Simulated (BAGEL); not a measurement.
# One shape, several levels: K2H2S2 ((KSH)2 ring)

Wanted: a comparison of 4 runs (HF/6-31G*, B3LYP/6-31G*, PBE0/6-31G*, RI-MP2/6-31G*) of K2H2S2 ((KSH)2 ring). 

The calculation is run with BAGEL 1.2.2.

16 further runs of the same task are left out: 16 set aside as unsound or not needed.

### 1 The structure to begin with

K2H2S2 has 6 atoms, charge 0, and is taken as a singlet. The shape comes from GFN2-xTB, which is rough for such elements, and wasn't checked as a minimum.

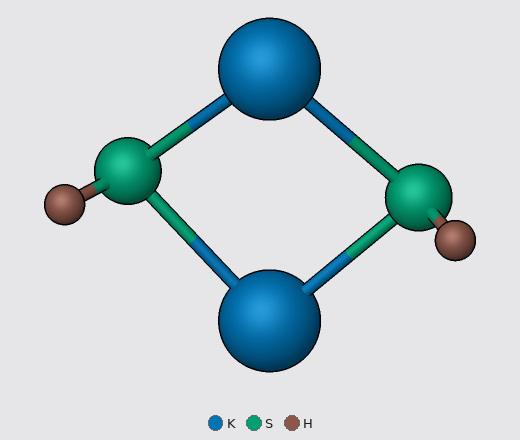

The structure, seen from a chosen angle (potassium blue, sulfur teal, hydrogen brown).

### 2 The energy at HF/6-31G(d) (density fitting with qzvpp-jkfit, spherical functions) (run 1)

hf.json

```json
{ "bagel": [

{
  "title": "molecule",
  "basis": "6-31gs.json",
  "df_basis": "qzvpp-jkfit",
  "angstrom": true,
  "geometry": [
    { "atom": "K", "xyz": [       0.930940,      -1.589830,       1.068310 ] },
    { "atom": "S", "xyz": [      -1.954730,      -0.871920,       0.477260 ] },
    { "atom": "K", "xyz": [      -0.970830,       1.379220,      -1.305140 ] },
    { "atom": "S", "xyz": [       1.839570,       0.246350,      -1.167620 ] },
    { "atom": "H", "xyz": [      -2.472070,      -0.331820,       1.567490 ] },
    { "atom": "H", "xyz": [       2.627110,       1.168000,      -0.640300 ] }
  ]
},

{ "title": "hf" },

{ "title": "print", "file": "orbitals.molden", "orbitals": true }

]}
```

The basis set 6-31G* is read from a file made from the Basis Set Exchange's data (not shown).

Started as:

```bash
$ BAGEL_NUM_THREADS=1 BAGEL hf.json > hf.out
```

Output:

```text
* using 1 threads per process

  ===============================================================
  ===============================================================

  *** Geometry ***

  { "atom" : "K", "xyz" : [      1.759222,     -3.004343,      2.018813 ] },
  { "atom" : "S", "xyz" : [     -3.693904,     -1.647690,      0.901891 ] },
  { "atom" : "K", "xyz" : [     -1.834603,      2.606348,     -2.466357 ] },
  { "atom" : "S", "xyz" : [      3.476283,      0.465534,     -2.206482 ] },
  { "atom" : "H", "xyz" : [     -4.671535,     -0.627049,      2.962127 ] },
  { "atom" : "H", "xyz" : [      4.964518,      2.207200,     -1.209992 ] },

  Number of auxiliary basis functions:      612

  Since a DF basis is specified, we compute 2- and 3-index integrals:
    o Being stored without compression. Storage requirement is 0.053 GB

  Number of basis functions:      104
  Number of electrons      :       72

    * METHOD: MOLECULE                             0.42

  *** RHF ***

  === Nuclear Repulsion ===
   315.8860428270

      * DIIS with orbital gradients will be used.

  === RHF iteration (6-31gs.json) ===
      0      -1994.46528777          0.00822355           0.12
      1      -1994.55370031          0.00284300           0.12
      2      -1994.56593306          0.00052827           0.12
      3      -1994.56636608          0.00008608           0.12
      4      -1994.56637805          0.00001758           0.12
      5      -1994.56637857          0.00000403           0.12
      6      -1994.56637860          0.00000102           0.12
      7      -1994.56637861          0.00000031           0.12
      8      -1994.56637861          0.00000009           0.12
      9      -1994.56637861          0.00000003           0.12
     10      -1994.56637861          0.00000001           0.12
    * SCF iteration converged.

    * Permanent dipole moment:
           (   -0.169916,    -0.931766,    -1.021803) a.u.

    * METHOD: HF                                   1.54

    * METHOD: PRINT                                0.02

  ===============================================================
```

Wall time 2.2 s (1 thread of AMD EPYC 9R45 (Zen 5), shared host); peak memory 0.2 GiB.

### 3 The energy at B3LYP/6-31G(d) (density fitting with qzvpp-jkfit, spherical functions) (run 2)

dft.json

```json
{ "bagel": [

{
  "title": "molecule",
  "basis": "6-31gs.json",
  "df_basis": "qzvpp-jkfit",
  "angstrom": true,
  "geometry": [
    { "atom": "K", "xyz": [       0.930940,      -1.589830,       1.068310 ] },
    { "atom": "S", "xyz": [      -1.954730,      -0.871920,       0.477260 ] },
    { "atom": "K", "xyz": [      -0.970830,       1.379220,      -1.305140 ] },
    { "atom": "S", "xyz": [       1.839570,       0.246350,      -1.167620 ] },
    { "atom": "H", "xyz": [      -2.472070,      -0.331820,       1.567490 ] },
    { "atom": "H", "xyz": [       2.627110,       1.168000,      -0.640300 ] }
  ]
},

{
  "title": "ks",
  "xc_func": "b3lyp"
},

{
  "title": "print",
  "file": "orbitals.molden",
  "orbitals": true
}

]}
```

The basis set 6-31G* is read from a file made from the Basis Set Exchange's data (not shown).

Started as:

```bash
$ BAGEL_NUM_THREADS=1 BAGEL dft.json > dft.out
```

Output:

```text
* using 1 threads per process

  ===============================================================
  ===============================================================

  *** Geometry ***

  { "atom" : "K", "xyz" : [      1.759222,     -3.004343,      2.018813 ] },
  { "atom" : "S", "xyz" : [     -3.693904,     -1.647690,      0.901891 ] },
  { "atom" : "K", "xyz" : [     -1.834603,      2.606348,     -2.466357 ] },
  { "atom" : "S", "xyz" : [      3.476283,      0.465534,     -2.206482 ] },
  { "atom" : "H", "xyz" : [     -4.671535,     -0.627049,      2.962127 ] },
  { "atom" : "H", "xyz" : [      4.964518,      2.207200,     -1.209992 ] },

  Number of auxiliary basis functions:      612

  Since a DF basis is specified, we compute 2- and 3-index integrals:
    o Being stored without compression. Storage requirement is 0.053 GB

  Number of basis functions:      104
  Number of electrons      :       72

    * METHOD: MOLECULE                             0.41

  *** Kohn-Sham DFT ***

    * Removing 11554 points whose weight is below 1.00e-10
    * Grid points: 77882

  === Nuclear Repulsion ===
   315.8860428270

       - DIIS with orbital gradients will be used.

  === KS iteration (b3lyp / 6-31gs.json) ===
      0      -1932.46598981          0.09049288           0.40
      1      -1915.39104581          0.09289915           0.37
      2      -1881.06983671          0.09546073           0.37
      3      -1994.41467391          0.04344776           0.37
      4      -1997.10234075          0.01558886           0.37
      5      -1997.47593502          0.00627042           0.37
      6      -1997.51936524          0.00121279           0.36
      7      -1997.52099659          0.00023577           0.38
      8      -1997.52104317          0.00006100           0.36
      9      -1997.52104647          0.00000878           0.34
     10      -1997.52104655          0.00000303           0.34
     11      -1997.52104656          0.00000094           0.35
     12      -1997.52104656          0.00000025           0.35
     13      -1997.52104656          0.00000006           0.36
     14      -1997.52104656          0.00000004           0.37
     15      -1997.52104656          0.00000001           0.36
    * SCF iteration converged.

    * Permanent dipole moment:
           (   -0.153811,    -0.844304,    -0.925467) a.u.

    * METHOD: KS                                   6.21

    * METHOD: PRINT                                0.02

  ===============================================================
```

Run time: 6.9 s. Hardware: 1 thread of AMD EPYC 9R45 (Zen 5), shared host; peak memory 0.45 GiB.

Run 3 isn't shown in full; the table further down has it.

### 4 The energy at RI-MP2/6-31G(d) (density fitting with qzvpp-jkfit, spherical functions) (run 4)

mp2.json

```json
{ "bagel" : [

{
  "title" : "molecule",
  "basis" : "6-31gs.json",
  "df_basis" : "qzvpp-jkfit",
  "angstrom" : true,
  "geometry" : [
    { "atom" : "K", "xyz" : [    0.930940,   -1.589830,    1.068310 ] },
    { "atom" : "S", "xyz" : [   -1.954730,   -0.871920,    0.477260 ] },
    { "atom" : "K", "xyz" : [   -0.970830,    1.379220,   -1.305140 ] },
    { "atom" : "S", "xyz" : [    1.839570,    0.246350,   -1.167620 ] },
    { "atom" : "H", "xyz" : [   -2.472070,   -0.331820,    1.567490 ] },
    { "atom" : "H", "xyz" : [    2.627110,    1.168000,   -0.640300 ] }
  ]
},
{ "title" : "hf" },
{ "title" : "mp2", "ncore" : 20 }

]}
```

The basis set 6-31G* is read from a file made from the Basis Set Exchange's data (not shown).

Started as:

```bash
$ BAGEL_NUM_THREADS=1 BAGEL mp2.json > mp2.out
```

Output:

```text
* using 1 threads per process

  ===============================================================
  ===============================================================

  *** Geometry ***

  { "atom" : "K", "xyz" : [      1.759222,     -3.004343,      2.018813 ] },
  { "atom" : "S", "xyz" : [     -3.693904,     -1.647690,      0.901891 ] },
  { "atom" : "K", "xyz" : [     -1.834603,      2.606348,     -2.466357 ] },
  { "atom" : "S", "xyz" : [      3.476283,      0.465534,     -2.206482 ] },
  { "atom" : "H", "xyz" : [     -4.671535,     -0.627049,      2.962127 ] },
  { "atom" : "H", "xyz" : [      4.964518,      2.207200,     -1.209992 ] },

  Number of auxiliary basis functions:      612

  Since a DF basis is specified, we compute 2- and 3-index integrals:
    o Being stored without compression. Storage requirement is 0.053 GB

  Number of basis functions:      104
  Number of electrons      :       72

    * METHOD: MOLECULE                             0.41

  *** RHF ***

  === Nuclear Repulsion ===
   315.8860428270

      * DIIS with orbital gradients will be used.

  === RHF iteration (6-31gs.json) ===
      0      -1994.46528777          0.00822355           0.12
      1      -1994.55370031          0.00284300           0.11
      2      -1994.56593306          0.00052827           0.11
      3      -1994.56636608          0.00008608           0.12
      4      -1994.56637805          0.00001758           0.12
      5      -1994.56637857          0.00000403           0.12
      6      -1994.56637860          0.00000102           0.12
      7      -1994.56637861          0.00000031           0.12
      8      -1994.56637861          0.00000009           0.11
      9      -1994.56637861          0.00000003           0.11
     10      -1994.56637861          0.00000001           0.11
    * SCF iteration converged.

    * Permanent dipole moment:
           (   -0.169916,    -0.931766,    -1.021803) a.u.

    * METHOD: HF                                   1.49

  *** RHF ***

  === Nuclear Repulsion ===
   315.8860428270

      * DIIS with orbital gradients will be used.

  === RHF iteration (6-31gs.json) ===
      0      -1994.56637861          0.00000000           0.11
    * SCF iteration converged.

    * Permanent dipole moment:
           (   -0.169916,    -0.931767,    -1.021804) a.u.

  === DF-MP2 calculation ===

    * freezing 20 orbitals
    * 3-index integral transformation done
    * assembly done

      MP2 correlation energy:   -0.4875714495      0.05

      MP2 total energy:       -1995.0539500570

    * METHOD: MP2                                  0.29

  ===============================================================
```

It took 2.4 s on 1 thread of AMD EPYC 9R45 (Zen 5), shared host; peak memory 0.2 GiB.

### 5 The series

```tsv
run	level	frozen core orbitals	energy (Eh)	dipole moment (D)	HOMO energy (eV)	LUMO energy (eV)	wall time
1	HF/6-31G* (density fitting with qzvpp-jkfit, spherical functions)	–	-1994.566379	3.54	-7.72	0.23	2.2 s
2	B3LYP/6-31G* (density fitting with qzvpp-jkfit, spherical functions)	–	-1997.521047	3.21	-4.89	-1.03	6.9 s
3	PBE0/6-31G* (density fitting with qzvpp-jkfit, spherical functions)	–	-1996.836754	3.33	-5.14	-0.80	6.9 s
4	RI-MP2/6-31G* (density fitting with qzvpp-jkfit, spherical functions)	20	-1995.053950	–	–	–	2.4 s
```

### 6 Summary of results

| quantity | value |
| --- | --- |
| run 4: total energy | -1995.05395 Eh |
| run 4: correlation energy (20 core orbitals frozen) | -487.6 mEh |

Over runs 1, 2, 3 the dipole moment (its size) runs from 3.21 D (B3LYP/6-31G*) to 3.54 D (HF/6-31G*). Over runs 1, 2, 3 the HOMO–LUMO gap runs from 3.86 eV (B3LYP/6-31G*) to 7.94 eV (HF/6-31G*). Exact exchange widens orbital gaps. Totals of different functionals can't be ranked against each other. All runs together took 18 s, the longest 6.9 s.
